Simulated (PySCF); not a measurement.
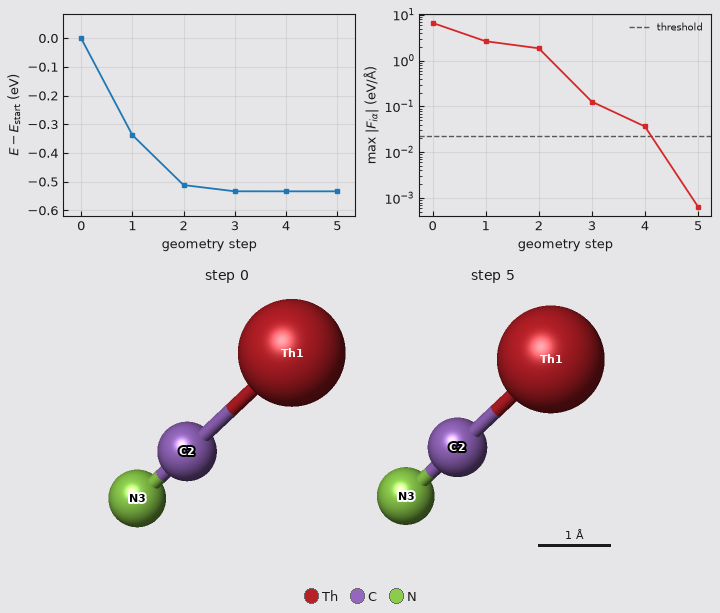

First and last geometry of a relaxation of ThCN (charge +3), with the history of the run. The picture is a ball-and-stick view, seen from a free direction.

The calculation used RKS PBE, Th Stuttgart RSC 1997 with ECP60, C def2-SVP, N def2-SVP; non-relativistic Hamiltonian with scalar-relativistic core potentials; density fitting (PySCF). (symmetry kept (C∞v))

Question: Read the history and describe the run.

Answer: It converged. The atom that moves furthest after the best rigid fit is Th1 (0.16 Å). By element the largest moves are Th 0.16 Å, C 0.10 Å, N 0.06 Å. Among the contacts that change: Th1–C2 2.457 → 2.190 Å, C2–N3 1.170 → 1.213 Å. After 5 geometry steps the energy has fallen by 0.534 eV. The largest force component goes from 6.6 to 0.00065 eV/Å. The run took 32 s on 2 threads of Arm Neoverse V1, on a shared host, peak memory 0.59 GiB.
